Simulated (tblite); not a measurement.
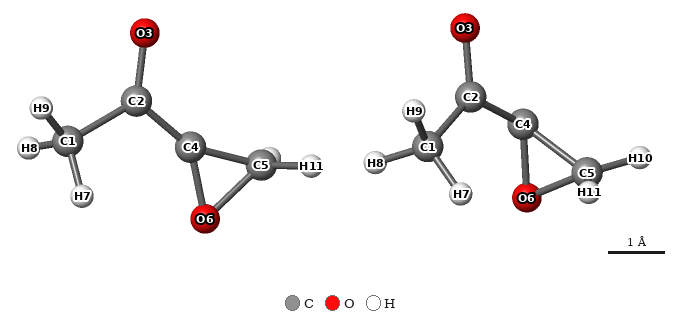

Two geometries of C₄H₅O₂ (multiplicity 2), drawn at one scale. One is the start of a relaxation, the other its converged end. The picture is a ball-and-stick view, seen at a tilt.

All numbers below come from GFN2-xTB geometry optimisation, gas phase (tblite 0.8.0). 

Which geometry has the lower energy?

Answer. The left one is the relaxed one. The largest move after the best rigid fit is that of H11, 1.39 Å. Largest moves by element: H 1.39 Å, O 1.05 Å, C 0.90 Å. Among the contacts that change: C2–C4 1.484 → 1.403 Å, C4–C5 1.501 → 1.438 Å, C1–C2 1.467 → 1.513 Å, C1–H9 1.131 → 1.086 Å. Bond angles that change, for instance: C2–C4–C5 118.7° → 156.1°, C2–C4–O6 122.3° → 140.8°, C1–C2–C4 123.4° → 114.8°. Over 68 geometry steps the energy falls by 89.7 kJ/mol. The run took 0.27 s on 1 thread of Arm Neoverse V1, on a shared host.
